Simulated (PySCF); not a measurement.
Input

```
{"job": {"kind": "nmr", "xc": "PBE0", "basis": {"default": "pcSseg-1", "Al": "pcSseg-2"}}, "charge": 0, "multiplicity": 1}
Al     0.558859     0.966436    -0.038552
Cl     2.636260     0.985994     0.012484
Cl    -0.494409     2.753525    -0.160592
N     -0.302222    -0.560301     0.012171
C     -0.885539    -1.611478     0.039404
O     -1.449809    -2.630207     0.065795
```

Run with:

```sh
OMP_NUM_THREADS=1 python probes_run.py task.json out
```

Geometry: PBE0-D3(BJ)/def2-SVP.

Theory: PBE0/pcSseg-1 Al:pcSseg-2, SCF density, gas phase, non-relativistic (PySCF).

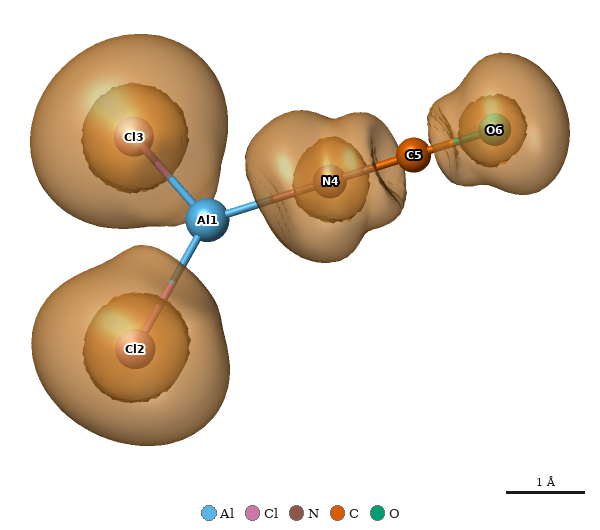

CAlCl$_{2}$NO (AlCl2(NCO)). Isosurface of the electron localisation function at 0.75 (orange), seen at an oblique angle. Only the valence region is drawn (cores and ρ < 0.01 e/Å³ removed).

**Where are the electrons localised?**

The ELF exceeds this value in two regions on Cl in which the atom's valence shell and bonds are merged, one region on N in which the atom's valence shell and bonds are merged and one region on O in which the atom's valence shell and bonds are merged.

Values along some short contacts:
C–O (1.16 Å): the ELF peaks at about 0.85 between the atoms (a multiple bond). C–N (1.20 Å): the ELF peaks at about 0.85 between the atoms: a short, multiple covalent bond.

The PBE0/pcSseg-1 Al:pcSseg-2 NMR shielding run behind this (6 atoms in its input) took 27 s (wall time) on one thread of Arm Neoverse N1, with a peak memory of 0.71 GiB. The host was shared with other jobs.
